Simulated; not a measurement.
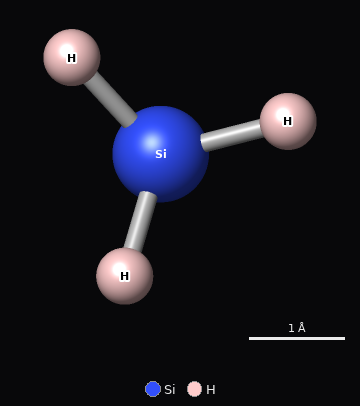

*The structure as given in the input (ball-and-stick view, seen on its broad side).*

Bond lengths as drawn: H–Si 1.46 Å.

**Single-point calculation, with input and output: SiH$_{3}$ (charge −1)**

System: SiH$_{3}$, charge −1.
Method: RPA (PBE)/6-31G*, RKS.

Input:
```yaml
crystal:
  periodic: [false, false, false]
  atoms:
    - {symbol: Si, position_ang: [-0.427530, 1.499740, -3.655890]}
    - {symbol: H, position_ang: [0.296110, 2.538160, -2.923980]}
    - {symbol: H, position_ang: [0.141860, 0.200590, -3.308000]}
    - {symbol: H, position_ang: [-1.824680, 1.524330, -3.224470]}
basis:
  gaussian: {orbitals: "6-31G*"}
total_charge: -1
hamiltonian: {xc: {name: PBE}}
correlation: {method: rpa, frozen_orbitals: {H: 0, Si: 5}}
```

Command:
```bash
dft run input.yaml --threads 1 --pin off --max-ram 2610MiB --events-out events.jsonl --progress --plain --runs-dir runs
```

The program's output:
```
Functional definition: PBE
  name "PBE"
  parameter kappa = 0.804
  parameter beta = 0.06672455060314922
  exchange = pbe_x(kappa = kappa, mu = beta*pi^2/3)
  correlation = pbe_c(beta = beta)
261 factors; integrals over basis functions are off by at most 7.6e-4 eV
mean field evaluation 1: about -7920.1292 eV, gradient 6.6e0 eV
mean field evaluation 2: about -7920.1228 eV, gradient 6.7e0 eV
mean field evaluation 4: about -7920.3003 eV, gradient 3.1e-1 eV
mean field evaluation 8: about -7920.3006 eV, gradient 3.2e-3 eV
mean field -7920.30064715 eV, -291.0656802103 hartree, gradient 2.0e-6 eV, S^2 0.000000; 0 other end points of the search recorded, 0 dependent functions left out
5 core orbitals not correlated: weight in the atoms' cores, before any rotation towards them, 1.000 or more for the frozen orbitals, at most 0.000 for the correlated occupied ones
reference -7907.05831041 eV, -290.5790333109 hartree; 4, 4 occupied and 16, 16 virtual orbitals, 261 factors
Total energy: -7912.03078667 eV, -290.7617684430 hartree
```

Key numbers:

```tsv
quantity	value
outcome	converged
total energy	−290.761768 hartree
SCF energy	−291.065681 hartree
correlation energy	−0.182735 hartree
basis functions	25
SCF solution under orbital rotations	stable
hardware	1 thread of Intel Xeon @ 2.70GHz, 189 GiB of memory available, shared host
wall time	0.59 s
peak memory	0.084 GiB
```
